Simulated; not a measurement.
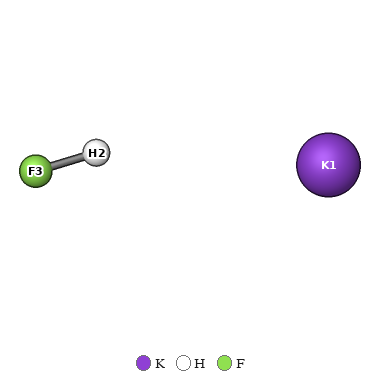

The system is K + HF, spin multiplicity 2; the picture shows the reference structure. The first coordinate is: distance K1–H2; the second: distance H2–F3. Nothing is relaxed (the angle K1–H2–F3 is fixed at 160 degrees). The scan uses a 15 × 15 grid. At 36 points there is no value. Points are written as (first, second). Energies are in kcal/mol, from the lowest grid point. Theory: UKS PBE-D4/def2-TZVPD.

Its coordinates:

```xyz
3

K    -3.4720    0.0000    0.0000
H     0.0000    0.0000    0.0000
F     0.8871    0.3229    0.0000
```

Range: distance K1–H2 from 1.872 to 3.472 Å; distance H2–F3 from 0.728 to 2.328 Å.

Question: Predict the map.

Answer: The lowest grid point is at (3.472 Å, 0.944 Å). The smooth surface has its minimum beside a grid point that was not computed. It lies on the edge of the grid, but the force there points inwards, so the minimum lies inside the range. Some other grid points that lie below all their computed neighbours, which need not make them true minima: (3.181 Å, 0.944 Å) (0.01 kcal/mol higher); (2.905 Å, 0.944 Å) (0.6 kcal/mol higher); (2.404 Å, 0.944 Å) (5 kcal/mol higher). The highest grid point, (3.472 Å, 2.328 Å), lies 77 kcal/mol above the lowest.

```tsv
distance H2–F3 ↓, distance K1–H2 →	1.872	1.924	1.999	2.088	2.186	2.292	2.404	2.522	2.645	2.773	2.905	3.041	3.181	3.325	3.472
2.328	70	68	66	64	63	62	63	64	65	66	68	70	73	75	77
2.181	67	–	63	–	60	59	60	–	62	–	65	–	70	–	74
2.037	64	62	59	57	56	56	56	57	58	60	61	63	66	68	70
1.897	60	–	55	53	52	–	52	–	54	–	57	59	61	–	65
1.761	56	54	51	49	48	47	47	48	49	50	52	53	55	57	59
1.629	51	–	46	–	43	–	42	–	43	44	45	–	49	–	52
1.501	46	44	41	39	37	36	36	36	37	37	38	39	41	42	44
1.378	41	38	36	–	31	–	29	–	29	–	30	–	32	33	34
1.260	35	32	29	26	24	23	22	21	21	21	21	21	22	23	24
1.148	28	–	22	–	17	15	14	13	12	12	11	–	12	12	13
1.042	22	20	17	14	11	9	7	6	5	4	4	3	3	4	4
0.944	20	–	15	–	9	–	5	–	3	2	1	–	0	–	0
0.855	26	24	21	18	16	14	12	10	9	8	7	6	6	6	6
0.780	45	–	39	–	34	–	30	29	28	–	25	–	24	24	24
0.728	69	67	64	61	59	57	55	53	52	51	50	49	49	48	48
```

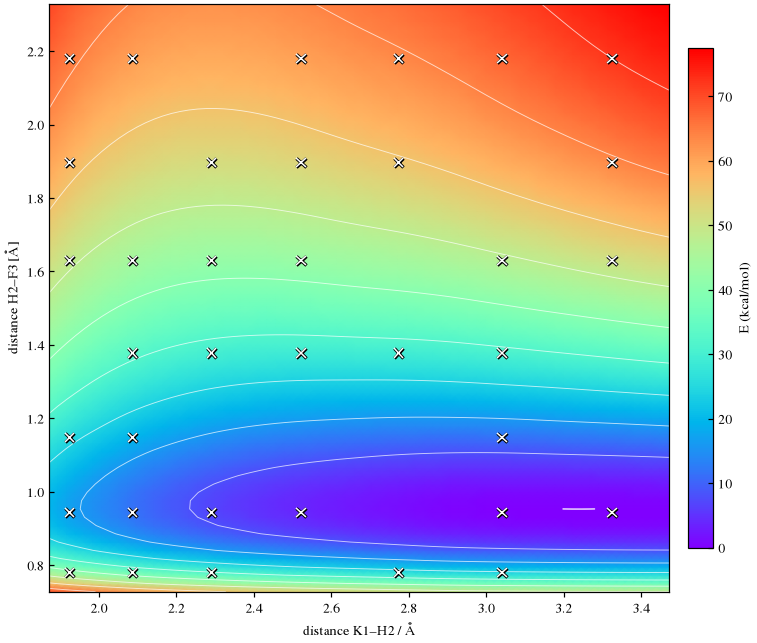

The picture shows a smooth colour map with a few white contour lines, crosses at grid points without a value. Between grid points the surface is interpolated.

Each point was launched as `dft run input.yaml --threads 1 --pin off --max-ram 2560MiB --backend cpu --events-out ev --progress --plain --runs-dir out`. Time for the 189 points that were run: 14 min on 1 thread of Intel(R) Xeon(R) Platinum 8375C CPU @ 2.90GHz (Ice Lake), on a shared host.
